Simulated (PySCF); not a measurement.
# C₃H₃Cl: NMR shielding calculation

The run: NMR shielding calculation of C₃H₃Cl (propargyl chloride). Method and program: GIAO PBE0/pcSseg-1 NMR shielding, non-relativistic, gas phase (PySCF 2.14.0).

The geometry comes from this level: GFN2-xTB. Figures and captions count atoms from 1; the log counts them from 0 in places.

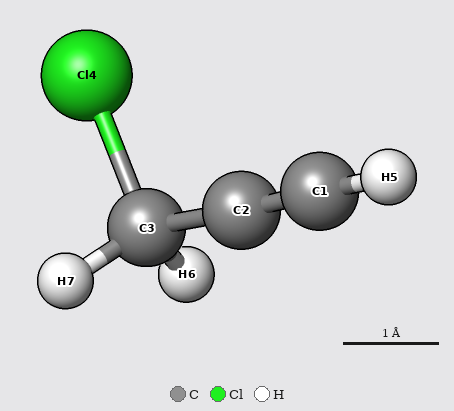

Figure 1. The input geometry (ball-and-stick view, seen at a tilt; atoms are numbered from 1 in the order of the input).

**Input file**
```
{"job": {"kind": "nmr", "xc": "PBE0", "basis": "pcSseg-1"}, "charge": 0, "multiplicity": 1}
C      1.654202    -0.472894     0.171765
C      0.487199    -0.241173     0.039601
C     -0.903390     0.095374    -0.111448
Cl    -1.124353     1.884352    -0.016332
H      2.671627    -0.701331     0.284813
H     -1.280627    -0.218934    -1.085658
H     -1.501326    -0.340490     0.690182
```

The first line tells a small driver script what to run in PySCF; the rest is the geometry in Å.

Machine: 1 CPU thread, shared host.

Run as:
```bash
OMP_NUM_THREADS=1 python <driver script> task.json out
```

**Output**
```
coarse grid: 6744 points
cycle   1  E = -575.8580683142  dE =  4.357e-01  |g| = 3.457e-01  |ddm| = 2.543e+00
cycle   2  E = -575.8524027115  dE =  5.666e-03  |g| = 3.857e-01  |ddm| = 9.190e-01
cycle   3  E = -575.8854804756  dE = -3.308e-02  |g| = 1.233e-01  |ddm| = 4.127e-01
cycle   4  E = -575.8889884570  dE = -3.508e-03  |g| = 4.107e-02  |ddm| = 1.073e-01
cycle   5  E = -575.8893671374  dE = -3.787e-04  |g| = 8.894e-03  |ddm| = 2.987e-02
cycle   6  E = -575.8893854974  dE = -1.836e-05  |g| = 1.731e-03  |ddm| = 8.921e-03
cycle   7  E = -575.8893862958  dE = -7.985e-07  |g| = 5.374e-04  |ddm| = 2.692e-03
final grid: 61488 points
cycle   8  E = -575.9140599590  dE = -1.928e-05  |g| = 4.842e-03  |ddm| = 3.175e-02
cycle   9  E = -575.9140591319  dE =  8.271e-07  |g| = 4.930e-03  |ddm| = 9.443e-03
cycle  10  E = -575.9140650731  dE = -5.941e-06  |g| = 1.262e-03  |ddm| = 4.962e-03
cycle  11  E = -575.9140653832  dE = -3.102e-07  |g| = 4.944e-04  |ddm| = 1.251e-03
cycle  12  E = -575.9140654424  dE = -5.919e-08  |g| = 7.583e-05  |ddm| = 3.600e-04
cycle  13  E = -575.9140654438  dE = -1.373e-09  |g| = 1.330e-05  |ddm| = 9.881e-05
cycle  14  E = -575.9140654439  dE = -4.275e-11  |g| = 2.988e-06  |ddm| = 1.655e-05
```

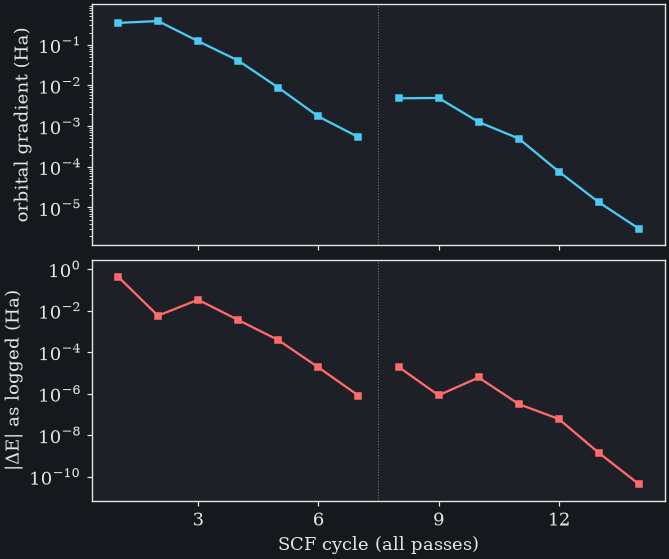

Figure 2. Convergence of the self-consistent field: orbital gradient and size of the energy change against the SCF cycle. The dotted line marks the change from a coarse to the final integration grid. The first 7 cycles use a coarse grid, the final grid takes over at cycle 8, and the field converges after 14 cycles in all.

```
converged SCF energy = -575.9140654439

GIAO shielding tensors (ppm)
atom      isotropic    diamagn.    paramagn.     s11        s22        s33       span
  0 C      102.382     255.688    -153.305     37.068     37.740    232.339    195.271
  1 C      103.266     263.705    -160.439     -1.095     10.823    300.071    301.166
  2 C      149.460     242.873     -93.413    128.328    143.067    176.984     48.656
  3 Cl     798.679    1145.178    -346.499    549.469    747.770   1098.799    549.330
  4 H       29.611      33.102      -3.491     24.954     25.077     38.800     13.846
  5 H       27.482      26.291       1.191     21.444     26.971     34.031     12.586
  6 H       27.479      26.309       1.170     21.443     26.971     34.022     12.580
```

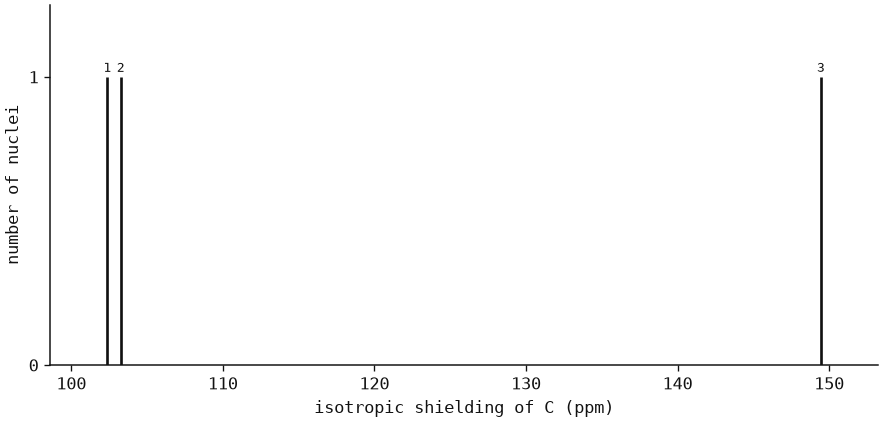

Figure 3. Isotropic shieldings of the carbon nuclei in this fixed geometry, labelled by atom number; shielding grows to the right, so chemical shift grows to the left. The least shielded is C1 (102.4 ppm), the most shielded C3 (149.5 ppm).

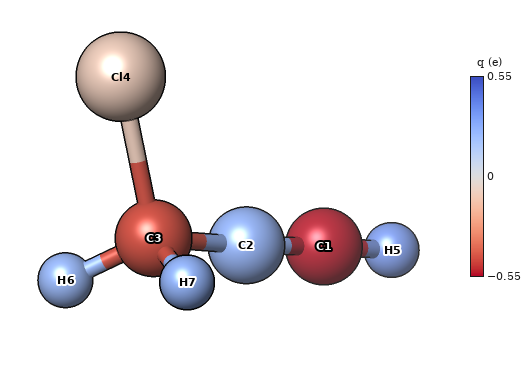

Figure 4. ESP-fitted charges, as the colour of each atom (ball-and-stick view, seen at a tilt; atoms are numbered from 1 in the order of the input). By element: C −0.53 to +0.25, Cl −0.09 and H +0.23 to +0.34 e.

**Summary**

```tsv
quantity	value
outcome	converged
total energy	−575.914065 hartree
HOMO	−8.24 eV
LUMO	−0.43 eV
dipole moment	1.83 D
isotropic shielding, C	102.4 to 149.5 ppm
isotropic shielding, Cl	798.7 ppm
isotropic shielding, H	27.5 to 29.6 ppm
wall time	3.5 s
peak memory	0.39 GiB
```

Hardware: one thread of Arm Neoverse V2. The machine was shared with other jobs.
